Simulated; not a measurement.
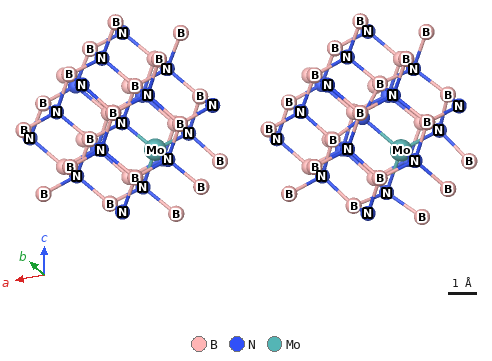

Two geometries of a defect cell of composition B$_{107}$N$_{108}$Mo (cell charge +2), drawn at one scale. One is the start of a relaxation, the other its converged end. Style: ball-and-stick. Shown: the atoms within 4.2 Å of the atom that moves most (axes of the cell of the calculation (origin shifted)), from a free direction.

Level of theory: DFT, PBEsol, PAW, plane waves. (plane-wave cutoff 420 eV; k-point mesh 1 × 1 × 1; mesh shifted by (0.25, 0.25, 0.25); collinear spin; atoms relaxed in a fixed cell; force threshold 0.03 eV/Å; at most 80 steps)

### Which one is relaxed?

The right one is the relaxed one. After 7 geometry steps the energy has fallen by 15.368 eV per cell of the calculation. Largest force component: 14 eV/Å at the start, 0.02 eV/Å at the end. The atom that moves furthest is an N atom (0.29 Å along [2 3 2]). Largest moves by element: N 0.29 Å, B 0.14 Å, Mo 0.03 Å. The cell doesn't change. Some distances before and after: Mo–N 1.537 → 1.833 Å, Mo–N 1.583 → 1.832 Å, Mo–N 1.610 → 1.832 Å, B–N 1.503 → 1.565 Å. Bond angles that change, for instance: N–B–N 110.8° → 99.9°, B–N–B 106.5° → 117.1°, B–N–Mo 111.0° → 100.4°. Cost: 18 s on 1 × NVIDIA GB200 with 8 threads of Arm Neoverse-V2, peak memory 2.2 GiB.

Limits of the set-up: the cell is charged, on a uniform background, and energies carry no finite-size correction.
